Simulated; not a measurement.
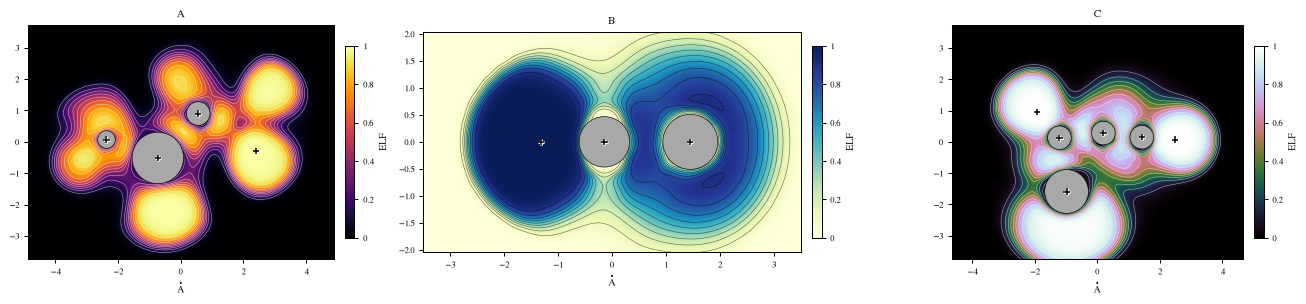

The electron localisation function of 3 systems, each on a plane through atoms (crosses mark nuclei in the plane; grey discs cover the cores).

Theory: isolated molecule in a Gaussian basis; Kohn-Sham density functional theory, functional PBE0.

System 1: BClH (SMILES [BH+]Cl) (charge +1), a plane that holds the molecular axis. Geometry: B3LYP-D4/def2-TZVP.

```xyz
3

B     0.0000    0.0000   -0.1405
Cl    0.0000    0.0000    1.4519
H     0.0000    0.0000   -1.3113
```

System 2: C3H2Si, the molecular plane. Geometry: PBE0-D3(BJ)/def2-SVP.

```yaml
atoms:
  - { symbol: C, position_ang: [-0.0183, 0.9232, -0.8523] }
  - { symbol: C, position_ang: [0.2874, -0.1901, -0.0380] }
  - { symbol: C, position_ang: [0.6108, -1.2768, 0.4456] }
  - { symbol: Si, position_ang: [0.4110, -0.0300, -2.2361] }
  - { symbol: H, position_ang: [0.8852, -2.2097, 0.9013] }
  - { symbol: H, position_ang: [-0.3691, 1.8862, -0.4826] }
```

System 3: C2H9GeO2 (charge +1), the plane of atoms C2, Ge3 and O4. Geometry: PBE0-D3(BJ)/def2-SVP.

```yaml
atoms:
  - { symbol: C, position_ang: [-0.1592, -0.1786, -0.1664] }
  - { symbol: C, position_ang: [0.7101, -1.3032, 0.3849] }
  - { symbol: Ge, position_ang: [1.9310, -0.7609, 1.7566] }
  - { symbol: O, position_ang: [2.4211, -2.0828, 2.7728] }
  - { symbol: O, position_ang: [0.6468, 0.0682, 3.1055] }
  - { symbol: H, position_ang: [-0.8037, 0.2608, 0.6088] }
  - { symbol: H, position_ang: [-0.8179, -0.5723, -0.9534] }
  - { symbol: H, position_ang: [0.4379, 0.6276, -0.6184] }
  - { symbol: H, position_ang: [0.1189, -2.1267, 0.8184] }
  - { symbol: H, position_ang: [1.3395, -1.7575, -0.4002] }
  - { symbol: H, position_ang: [2.9066, 0.4148, 1.6755] }
  - { symbol: H, position_ang: [3.2481, -2.0055, 3.2664] }
  - { symbol: H, position_ang: [0.6721, 0.9927, 3.3989] }
  - { symbol: H, position_ang: [0.3767, -0.4952, 3.8503] }
```

Match each panel to its system.

Answer. Panel A is system 3, C2H9GeO2: the plane holds C, Ge, O and H. Ge–O (1.74 Å): the ELF peaks at about 0.85 in the valence shell of O, 0.5 Å from its nucleus, and is about 0.35 at the midpoint. Panel B is system 1, BClH: the plane holds B, Cl and H. B–Cl (1.59 Å): the ELF peaks at about 0.90 between the atoms: a polar covalent bond. Panel C is system 2, C3H2Si: the plane holds C, Si and H. C–C (1.23 Å): the ELF peaks at about 0.85 between the atoms; a short, multiple covalent bond.

Cost: 3 timed runs behind this (inputs of 3 to 14 atoms) took 2.7 to 18 s of wall time each, on 1 to 2 threads of Intel Xeon at 2.5 GHz (Skylake/Cascade Lake). Launch command of the longest: `dft run input.yaml --threads 2 --pin off --max-ram 4350MiB --events-out events.jsonl --progress --plain --runs-dir runs`. The hosts were shared, and the program was a development build.
